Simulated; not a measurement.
# HfO2: one change and its effect

System: HfO2, multiplicity 5.
Method of run 1: UKS B3LYP-D4/def2-TZVP.

The geometry: B3LYP-D4/def2-TZVP start. Text and figures count atoms from 1; the logs count them from 0 in places.

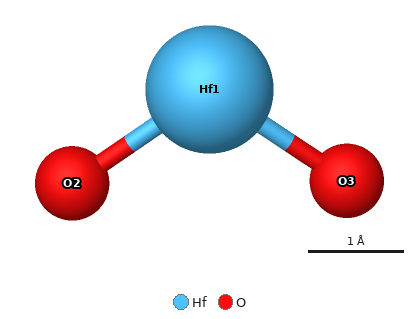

**Figure 1.** The starting structure (ball-and-stick view, seen at a tilt; atoms are numbered from 1 in the order of the input). Sticks mark near contacts. Bond lengths as drawn: Hf–O 1.79 Å.

The input, run 1:
```yaml
crystal:
  periodic: [false, false, false]
  atoms:
    - {symbol: Hf, position_ang: [0.156636, -0.451090, 0.515134]}
    - {symbol: O, position_ang: [1.258745, 0.082677, -0.789234]}
    - {symbol: O, position_ang: [-1.415381, 0.368414, 0.274111]}
basis:
  gaussian: {orbitals: def2-TZVP}
magnetization: {spin_polarized: true, initial_magnetization: 4}
hamiltonian: {xc: {name: B3LYP}, dispersion: d4}
scf: {omitted_lower_state_checks: [starts]}
output: {orbitals: {seedname: orbitals}}
relax: {f_tol: 0.02, max_steps: 100}
```

Command:
```bash
dft run in.yaml --threads 4 --pin off --events-out ev --progress --plain --max-ram 3916MiB
```

Hardware: 4 threads of Arm Neoverse V2, 23 GiB of memory available, shared host.

Output, shortened to warnings, some set-up lines, iterations and results (run 1):
```
WARN: the results are in doubt because the forces break the atoms' symmetry
[...]
mean field evaluation 1: about -5392.1596 eV, gradient 3.4e1 eV
mean field evaluation 2: about -5380.7896 eV, gradient 6.5e1 eV
mean field evaluation 4: about -5396.4204 eV, gradient 2.0e0 eV
mean field evaluation 8: about -5396.4390 eV, gradient 1.0e0 eV
mean field evaluation 16: about -5396.4567 eV, gradient 1.5e-3 eV
[... 6 lines ...]
relax step   4: F+E_penalty+E_count = -5398.48293642 eV  Δ(F+E_penalty+E_count) = -4.587e-2 eV  max|allowed force component| = 1.753e-1 eV/Å  Δτ_max = 0.0803 Å  (223 SCF …
mean field evaluation 128: about -5398.4211 eV, gradient 4.6e-2 eV
relax step   5: F+E_penalty+E_count = -5398.50218871 eV  Δ(F+E_penalty+E_count) = -1.925e-2 eV  max|allowed force component| = 3.386e-2 eV/Å  Δτ_max = 0.0796 Å  (244 SCF …
mean field evaluation 160: about -5398.4231 eV, gradient 2.8e-5 eV
relax step   6: F+E_penalty+E_count = -5398.50260920 eV  Δ(F+E_penalty+E_count) = -4.205e-4 eV  max|allowed force component| = 1.520e-2 eV/Å  Δτ_max = 0.0259 Å  (73 SCF …
these checks for a lower state are left out or cut short: starts
675 factors; their error is unknown
mean field -5398.42305819 eV, -198.3883882058 hartree, gradient 5.0e-6 eV, S^2 6.006558; 0 other end points of the search recorded, 0 dependent functions left out
the calculation of the forces begins
reference -5398.42328368 eV, -198.3883964924 hartree; 16, 12 occupied and 86, 90 virtual orbitals, 675 factors
Total energy: -5398.50283469 eV, -198.3913199383 hartree
Atom 0 at     0.097741    -0.282901     0.323333 Å, force     0.004497    -0.013263     0.015205 eV/Å
Atom 1 at     1.705052    -0.047443    -0.857124 Å, force    -0.007718     0.007231    -0.005448 eV/Å
Atom 2 at    -1.802793     0.330344     0.533801 Å, force     0.003221     0.006032    -0.009757 eV/Å
Dipole moment:     0.043977    -0.127281     0.145469 e Å
Checks for a lower state left out: starts
```

The input of run 2 differs as follows (lines with − go, lines with + come):
```diff
-magnetization: {spin_polarized: true, initial_magnetization: 4}
+magnetization: {spin_polarized: true, initial_magnetization: 2}
```

What does this change do to the results?

With the same method and basis, run 2 lies 84.6 kcal/mol lower. The HOMO goes from −4.70 to −5.59 eV. The LUMO goes from −5.59 to −5.36 eV. Where the LUMO lies below the HOMO, the two belong to different spins, or the levels aren't filled from the bottom. The dipole moment goes from 0.95 to 4.84 D. On the same kind of shared host run 2 took about 0.18 times as long.

Output, shortened to warnings, some set-up lines, iterations and results (run 2):
```
[...]
mean field evaluation 1: about -5390.5371 eV, gradient 5.6e1 eV
mean field evaluation 2: about -5176.2394 eV, gradient 2.1e2 eV
mean field evaluation 4: about -5401.8127 eV, gradient 5.7e0 eV
mean field evaluation 8: about -5401.9742 eV, gradient 1.6e-1 eV
mean field evaluation 16: about -5401.9883 eV, gradient 1.1e-3 eV
relax step   1: F+E_penalty+E_count = -5402.07989176 eV  Δ(F+E_penalty+E_count) = +0.000e0 eV  max|allowed force component| = 1.684e0 eV/Å  Δτ_max = 0.0000 Å  (41 SCF iters, …
relax step   2: F+E_penalty+E_count = -5402.16530537 eV  Δ(F+E_penalty+E_count) = -8.541e-2 eV  max|allowed force component| = 2.610e-1 eV/Å  Δτ_max = 0.0376 Å  (52 SCF …
mean field evaluation 32: about -5402.0395 eV, gradient 1.5e1 eV
relax step   3: F+E_penalty+E_count = -5402.17132641 eV  Δ(F+E_penalty+E_count) = -6.021e-3 eV  max|allowed force component| = 9.573e-2 eV/Å  Δτ_max = 0.0262 Å  (48 SCF …
relax step   4: F+E_penalty+E_count = -5402.17279045 eV  Δ(F+E_penalty+E_count) = -1.464e-3 eV  max|allowed force component| = 6.185e-2 eV/Å  Δτ_max = 0.0208 Å  (47 SCF …
relax step   5: F+E_penalty+E_count = -5402.17296251 eV  Δ(F+E_penalty+E_count) = -1.721e-4 eV  max|allowed force component| = 7.261e-4 eV/Å  Δτ_max = 0.0054 Å  (46 SCF …
these checks for a lower state are left out or cut short: starts
675 factors; their error is unknown
mean field -5402.08153186 eV, -198.5228346335 hartree, gradient 2.9e-5 eV, S^2 2.026765; 0 other end points of the search recorded, 0 dependent functions left out
the calculation of the forces begins
reference -5402.08175301 eV, -198.5228427607 hartree; 15, 13 occupied and 87, 89 virtual orbitals, 675 factors
Total energy: -5402.17318367 eV, -198.5262027752 hartree
Atom 0 at     0.174697    -0.503103     0.574531 Å, force     0.000221    -0.000636     0.000726 eV/Å
Atom 1 at     1.214719     0.112423    -0.805017 Å, force     0.000362     0.000267    -0.000551 eV/Å
Atom 2 at    -1.389416     0.390681     0.230497 Å, force    -0.000583     0.000368    -0.000175 eV/Å
Dipole moment:     0.224774    -0.647313     0.739210 e Å
Checks for a lower state left out: starts
```

The two runs side by side:

```tsv
quantity	run 1	run 2
outcome	converged	converged
total energy (hartree)	−198.391320	−198.526203
HOMO (eV)	−4.70	−5.59
LUMO (eV)	−5.59	−5.36
dipole moment (D)	0.95	4.84
⟨S²⟩	6.007	2.027
largest force (eV/Å)	0.021	0.001
basis functions	102	102
wall time (shared host)	43 s	7.5 s
```
